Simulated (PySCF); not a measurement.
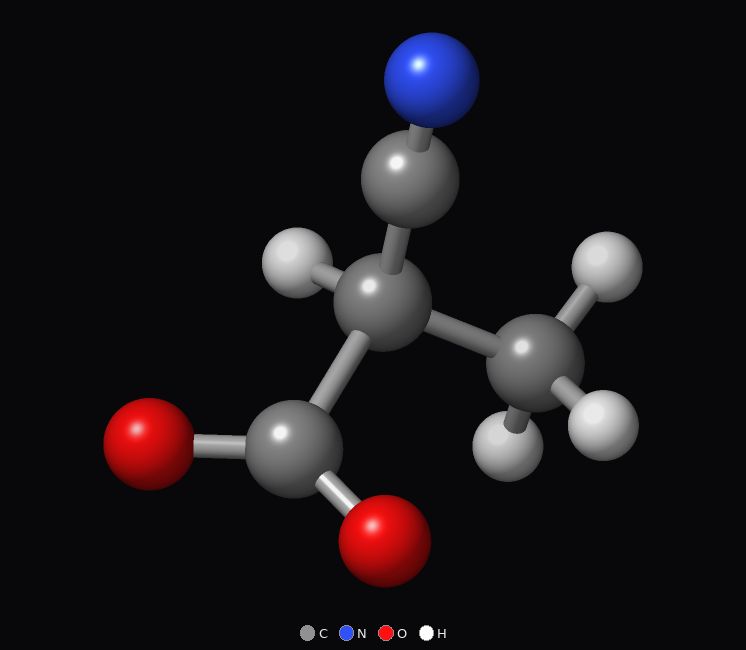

Charge −1, singlet. Computed geometry: GFN2-xTB optimisation. No frequency run is at hand to confirm it as a minimum. Level of theory: PBE0/def2-SVPD, gas phase (PySCF 2.14.0).

Computed properties:

The species is C4H4NO2(-) (`C[C@H](C#N)C(=O)[O-]`).
- HOMO energy (Kohn–Sham orbital): −2.22 eV
- mean static polarisability: 67.4 bohr³

Cost: the TDDFT PBE0/def2-SVPD run behind this (11 atoms in its input) needed 25 s on one thread of Intel Xeon Platinum 8375C, with a peak memory of 0.74 GiB. The host was shared with other jobs.
